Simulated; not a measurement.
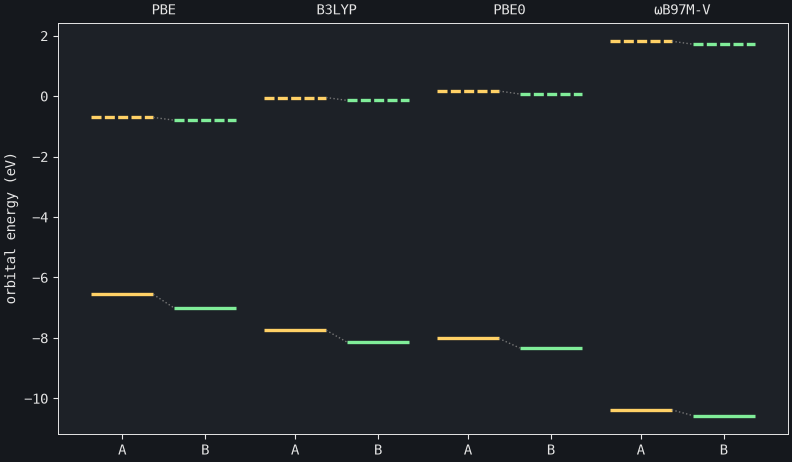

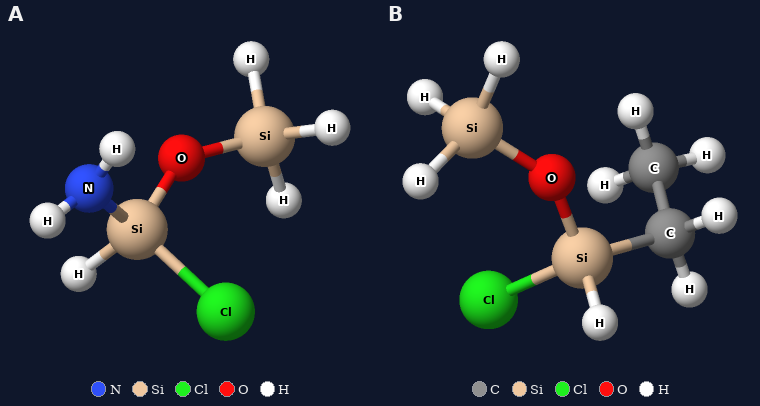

One change: A, Si₂NH₆OCl (SMILES N[Si@H](Cl)O[SiH3]), becomes B, C₂H₉ClOSi₂ (SMILES CC[Si@H](Cl)O[SiH3]). NH₂ on Si is replaced by C₂H₅. HOMO (solid) and LUMO (dashed) computed in def2-TZVPP at PBE0-D4/def2-TZVP geometries, both minima by their frequencies, gas phase. Empty levels above zero depend strongly on the basis.

> What does the change do to HOMO and LUMO?

PBE: the HOMO falls by 0.44 eV, the LUMO falls by 0.09 eV, and the separation goes from 5.86 to 6.21 eV. B3LYP: the HOMO falls by 0.39 eV, the LUMO falls by 0.09 eV, and the separation goes from 7.70 to 8.00 eV. PBE0: the HOMO falls by 0.32 eV, the LUMO falls by 0.10 eV, and the separation goes from 8.19 to 8.41 eV. ωB97M-V: the HOMO falls by 0.19 eV, the LUMO falls by 0.10 eV, and the separation goes from 12.20 to 12.29 eV.

> Do the functionals agree on the effect?

They agree on the direction for both levels; the HOMO shift lies between −0.44 and −0.19 eV and the LUMO shift between −0.10 and −0.09 eV, while the separations themselves differ by up to 6.3 eV between functionals.

Known limits of this run: one conformer of each flexible molecule.
